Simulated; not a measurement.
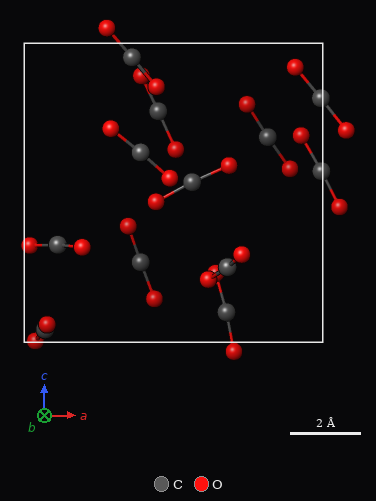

Starting frame of a dynamics run of a periodic cell with 12 CO2 at 1.384 g/cm³. It starts from the last geometry of an earlier run, with fresh velocities. The picture is a ball-and-stick view of the simulation cell, seen along the b axis.

These are results of DFT PBE, scalar-relativistic, plane waves, PAW, not measurements.

Input
```yaml
crystal:
  lattice:
    - [8.588917, 0.0, 0.0]
    - [0.0, 8.588917, 0.0]
    - [0.0, 0.0, 8.588917]
  atoms:
    - { symbol: C, position: [0.10871282, 0.1816293, 0.32178316] }
    - { symbol: O, position: [0.01473769, 0.2807368, 0.31935219] }
    - { symbol: O, position: [0.19053712, 0.07346312, 0.31331384] }
    - { symbol: C, position: [0.38597016, 1.010774, 0.63083284] }
    - { symbol: O, position: [0.2862602, 0.96533317, 0.71040278] }
    - { symbol: O, position: [0.48380729, 1.0608982, 0.54456141] }
    - { symbol: C, position: [0.35708388, 0.259337, 0.94936108] }
    - { symbol: O, position: [0.27309647, 0.20812452, 1.04721117] }
    - { symbol: O, position: [0.43915625, 0.29861046, 0.85075678] }
    - { symbol: C, position: [0.3862322, 0.85615727, 0.26337075] }
    - { symbol: O, position: [0.34455396, 0.80852281, 0.38402899] }
    - { symbol: O, position: [0.43235117, 0.89013745, 0.14045788] }
    - { symbol: C, position: [0.99135995, 0.60958081, 0.56810905] }
    - { symbol: O, position: [0.9233848, 0.60302178, 0.68745165] }
    - { symbol: O, position: [1.05178388, 0.61685638, 0.4482565] }
    - { symbol: C, position: [0.98957176, 0.28554343, 0.81232468] }
    - { symbol: O, position: [1.07439755, 0.29455252, 0.70469249] }
    - { symbol: O, position: [0.90375857, 0.26267215, 0.91606303] }
    - { symbol: C, position: [0.55829426, 0.37639283, 0.53122879] }
    - { symbol: O, position: [0.43761978, 0.36577788, 0.46542465] }
    - { symbol: O, position: [0.68192608, 0.38830695, 0.58700604] }
    - { symbol: C, position: [0.81181088, 0.96146963, 0.68206489] }
    - { symbol: O, position: [0.74221914, 0.91394291, 0.79187859] }
    - { symbol: O, position: [0.88604983, 1.01573025, 0.57595152] }
    - { symbol: C, position: [0.06633914, 0.85553292, 0.03815966] }
    - { symbol: O, position: [0.03355486, 0.9797085, -0.00026554] }
    - { symbol: O, position: [0.07317012, 0.72140985, 0.0548506] }
    - { symbol: C, position: [0.67347621, 0.56600395, 0.09586458] }
    - { symbol: O, position: [0.6374148, 0.55772852, 0.22662489] }
    - { symbol: O, position: [0.69853774, 0.57851881, -0.03594023] }
    - { symbol: C, position: [0.44505001, 0.65932967, 0.76866337] }
    - { symbol: O, position: [0.38860196, 0.63435745, 0.88712686] }
    - { symbol: O, position: [0.5036085, 0.67257779, 0.64059108] }
    - { symbol: C, position: [0.67693066, 0.10910978, 0.24689994] }
    - { symbol: O, position: [0.72465889, -0.00775425, 0.28902499] }
    - { symbol: O, position: [0.61239302, 0.2247707, 0.20535497] }
basis:
  ecutwfc: 420.0
kpoints:
  mp_grid: { grid: [1, 1, 1] }
hamiltonian:
  xc: pbe
scf:
  occupations: { method: fermi_dirac, width: 0.05 }
  lower_state_search: "off"
md:
  timestep: 1
  n_steps: 250
  ensemble: nve
  temperature: 400.0
  initial_velocities: maxwell_boltzmann
  seed: 848254
```

Command:
```bash
dft run input.yaml --threads 1 --pin off --max-ram 3072MiB --backend cpu --events-out ev --progress --plain --runs-dir out
```

> Predict how the run goes.

Over the second half the temperature averages 383 K (spread ±26 K). The potential energy in the second half lies on average 2.2 meV per atom above the first frame. Root-mean-square distances from the starting positions over the second half, with the common drift of all atoms taken out: O 0.84 Å, C 0.64 Å. The heavy atoms stay within a fraction of a molecule's size of their starting places; so short a run doesn't tell a liquid from a solid.

Along the run (each row but the first and the last is the mean over the interval that it begins):

| time (fs) | potential energy (meV/atom) | T (K) |
| --- | --- | --- |
| 0.0 | 0.0 | 400 |
| 31.0 | 0.6 | 396 |
| 62.0 | 1.8 | 386 |
| 93.0 | 2.9 | 378 |
| 124.0 | 3.7 | 371 |
| 155.0 | 3.6 | 372 |
| 186.0 | 2.7 | 379 |
| 217.0 | -0.6 | 405 |
| 248.0 | -1.9 | 416 |

The paths of the atoms:

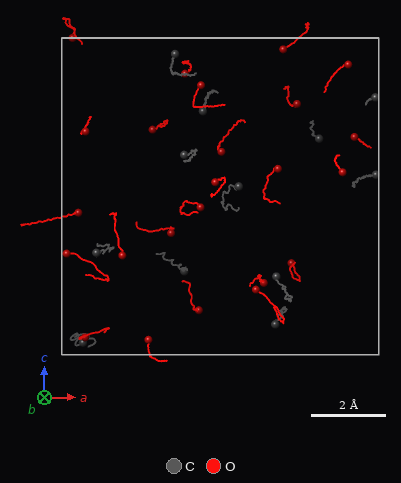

The run took 16 min on 1 thread of Arm Neoverse V2 (shared host), peak memory 0.58 GiB.
